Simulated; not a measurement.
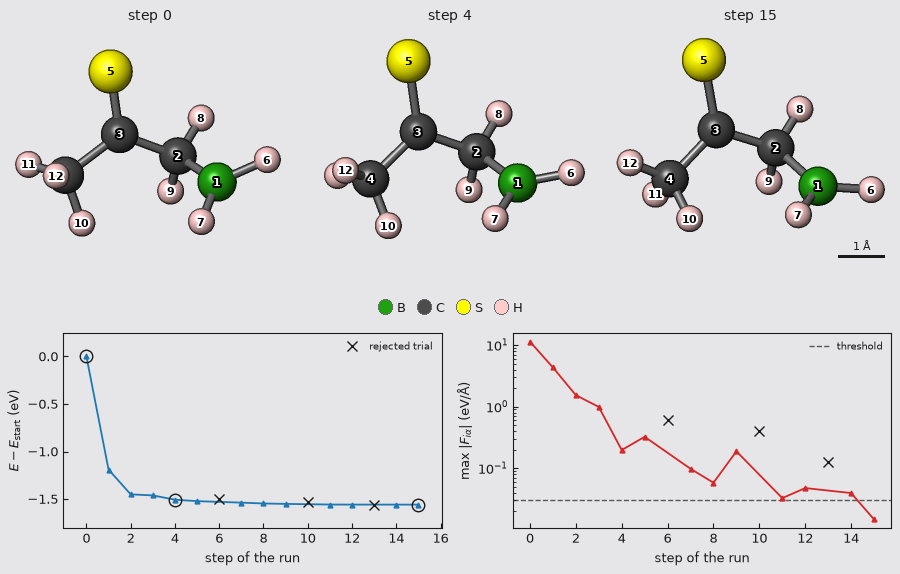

Frames of a relaxation of C3H7BS (coarse preliminary run), marked on the history of the run. A ball-and-stick model, seen from a free direction.

The start comes from a force field.

These are results of RKS PBE-D4/def2-SVP, not measurements.

Input file:
```yaml
crystal:
  periodic: [false, false, false]
  atoms:
    - {symbol: B, position_ang: [-1.714600, 0.400600, 0.247900]}
    - {symbol: C, position_ang: [-0.407700, 0.070500, 0.978100]}
    - {symbol: C, position_ang: [0.751100, 0.353000, 0.076500]}
    - {symbol: C, position_ang: [1.275300, -0.635800, -0.959100]}
    - {symbol: S, position_ang: [1.482600, 1.602700, 0.166100]}
    - {symbol: H, position_ang: [-2.491700, 1.267100, 0.699300]}
    - {symbol: H, position_ang: [-2.023600, -0.087500, -0.773500]}
    - {symbol: H, position_ang: [-0.302400, 0.663300, 1.923900]}
    - {symbol: H, position_ang: [-0.425400, -0.987900, 1.284900]}
    - {symbol: H, position_ang: [0.548900, -1.541900, -0.905500]}
    - {symbol: H, position_ang: [2.237500, -0.972700, -0.753300]}
    - {symbol: H, position_ang: [1.147100, -0.186600, -1.951200]}
basis:
  gaussian: {orbitals: def2-SVP}
hamiltonian: {xc: pbe, dispersion: d4}
relax: {f_tol: 0.03, max_steps: 200}
```

Launched with:
```bash
dft run in.yaml --threads 4 --pin off --events-out ev --progress --plain --max-ram 10444MiB
```

**What happens along the run?**

The atom that moves furthest after the best rigid fit is H11 (0.97 Å). By element the largest moves are H 0.97 Å, S 0.40 Å, C 0.21 Å, B 0.15 Å. Among the contacts that change: C3–S5 1.451 → 1.645 Å, C4–H11 1.040 → 1.113 Å, C4–H10 1.163 → 1.112 Å, B1–H7 1.173 → 1.217 Å. Among the angles between lasting bonds that change: B1–C2–H9 109.0° → 98.8°, C2–C3–C4 123.6° → 116.3°, C4–C3–S5 115.3° → 122.6°. Among other motions, groups turn about C3–C4 by about 50°, B1–C2 by about 35°. The energy falls by 1.559 eV in 12 accepted moves (15 points after the start). The largest force component goes from 11 to 0.015 eV/Å. The line search rejected the trial steps at points 6, 10, 13 of the run, counted from 0. Cost: 21 s on 4 threads of Arm Neoverse V1, on a shared host. From step 0 to 4: H atoms move most (0.39 Å), energy −1.507 eV. From step 4 to 15: H11 moves most (0.60 Å), energy −0.052 eV.

```json
{"step": "0", "E − E(0), eV": "0.0000", "largest force component, eV/Å": "11.3384", "note": ""}
{"step": "1", "E − E(0), eV": "-1.1902", "largest force component, eV/Å": "4.3182", "note": ""}
{"step": "2", "E − E(0), eV": "-1.4506", "largest force component, eV/Å": "1.5345", "note": ""}
{"step": "3", "E − E(0), eV": "-1.4617", "largest force component, eV/Å": "0.9878", "note": ""}
{"step": "4", "E − E(0), eV": "-1.5071", "largest force component, eV/Å": "0.1971", "note": ""}
{"step": "5", "E − E(0), eV": "-1.5222", "largest force component, eV/Å": "0.3233", "note": ""}
{"step": "6", "E − E(0), eV": "-1.4949", "largest force component, eV/Å": "0.6037", "note": "rejected"}
{"step": "7", "E − E(0), eV": "-1.5379", "largest force component, eV/Å": "0.0978", "note": ""}
{"step": "8", "E − E(0), eV": "-1.5466", "largest force component, eV/Å": "0.0581", "note": ""}
{"step": "9", "E − E(0), eV": "-1.5511", "largest force component, eV/Å": "0.1876", "note": ""}
{"step": "10", "E − E(0), eV": "-1.5276", "largest force component, eV/Å": "0.3981", "note": "rejected"}
{"step": "11", "E − E(0), eV": "-1.5579", "largest force component, eV/Å": "0.0327", "note": ""}
{"step": "12", "E − E(0), eV": "-1.5584", "largest force component, eV/Å": "0.0476", "note": ""}
{"step": "13", "E − E(0), eV": "-1.5576", "largest force component, eV/Å": "0.1252", "note": "rejected"}
{"step": "14", "E − E(0), eV": "-1.5586", "largest force component, eV/Å": "0.0394", "note": ""}
{"step": "15", "E − E(0), eV": "-1.5587", "largest force component, eV/Å": "0.0147", "note": ""}
```
